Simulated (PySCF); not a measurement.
# C3H9F2Si2 (doublet): what the fields show

```xyz
16

C    -1.1120   -1.9743    0.3506
C    -0.8997   -1.0684   -0.8049
Si    0.2312    0.3755   -0.8380
Si   -0.4463    2.3346    0.2555
C     1.8376   -0.1560    0.1294
F     2.7923    0.8131    0.0116
F     1.5890   -0.2600    1.4701
H    -1.0499   -3.0169    0.0277
H    -0.3827   -1.8092    1.1379
H    -2.1137   -1.8445    0.7708
H    -1.6312   -1.1748   -1.5949
H     0.7259    0.5819   -2.2085
H     0.6838    3.1709    0.6607
H    -1.2977    3.1147   -0.6496
H    -1.2385    2.0225    1.4491
H     2.3042   -1.1002   -0.1791
```

Geometry: GFN2-xTB.

Theory: UKS B3LYP, pcH-1 on C F H Si, non-relativistic, mean-field spin-orbit, GIAO in PySCF 2.14.0, density-fitted response routines.

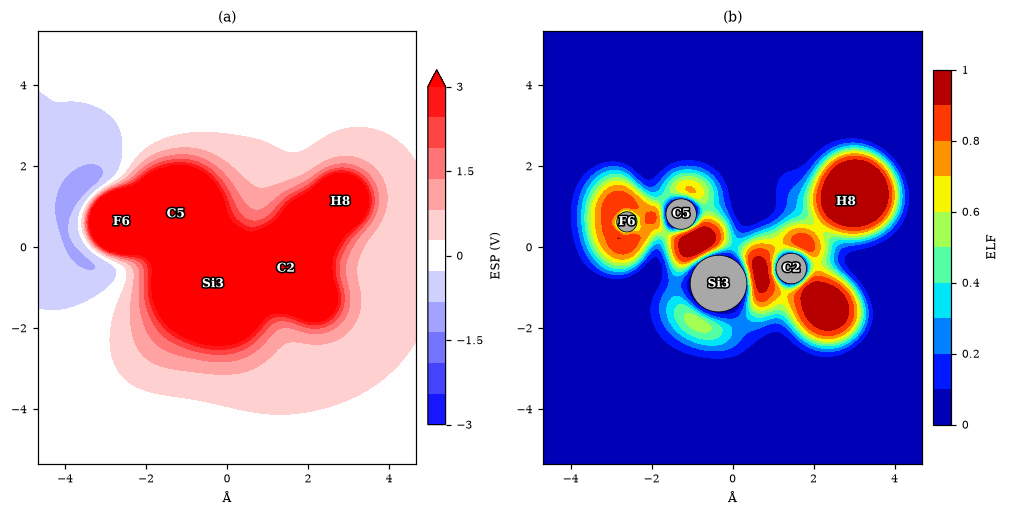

Figure 1. (a) electrostatic potential; (b) ELF on the plane of atoms C2, Si3 and C5. Grey discs cover the atomic cores in the ELF map.

**What does the map show?**

- The plane passes through C, Si, F and H nuclei.
- C–F (1.37 Å): the ELF peaks at about 0.85 between the atoms (a polar covalent bond).
- C–Si (1.83 Å): the ELF peaks at about 0.95 between the atoms, as expected for a shared electron pair.
- C–Si (1.95 Å): the ELF peaks at about 1 between the atoms, as expected for a covalent bond.
- The ELF also peaks beside F6, away from the bonds: non-bonding electrons, paired or unpaired.
- In this plane, outside the dense part of the molecule, the potential is most negative (−1.1 V) near F6.

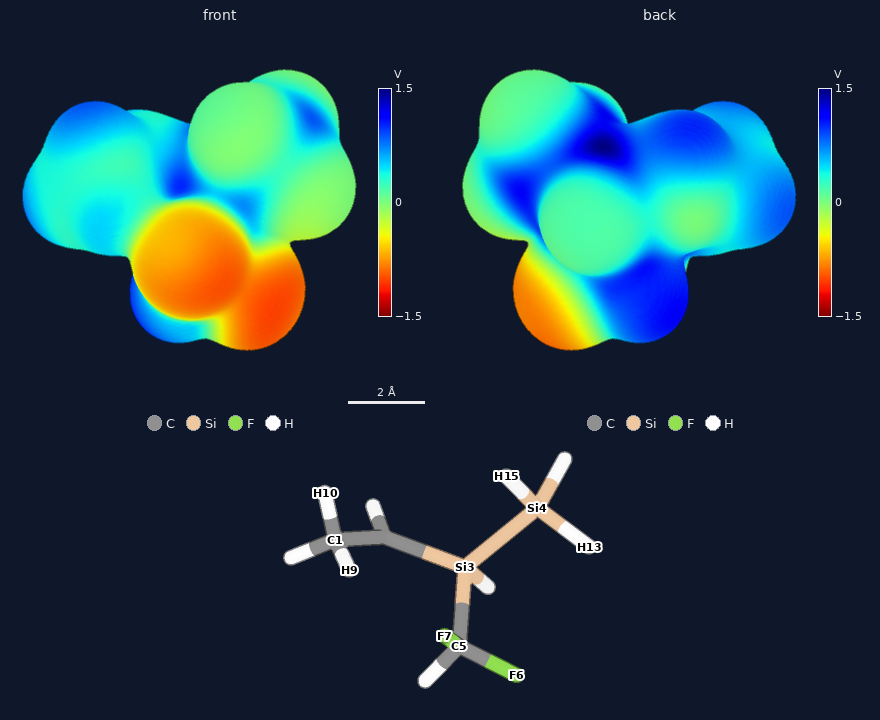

Figure 2. The molecular electrostatic potential painted on the density surface at 0.002 e/bohr³, seen from the front and from behind; red is negative and blue positive. The bare structure is drawn below in the same view.

**Which sites attract a positive test charge, and which a negative one?**

A positive charge is drawn to the negative regions and a negative charge to the positive ones. The most negative region (about −1.0 V) lies over F6 and F7, the most positive (about +1.4 V) over Si3.

The PySCF run behind this (16 atoms in its input) took 82 s (wall time) on one thread of Arm Neoverse V2, with a peak memory of 0.97 GiB. The host was shared, so the time is rough.
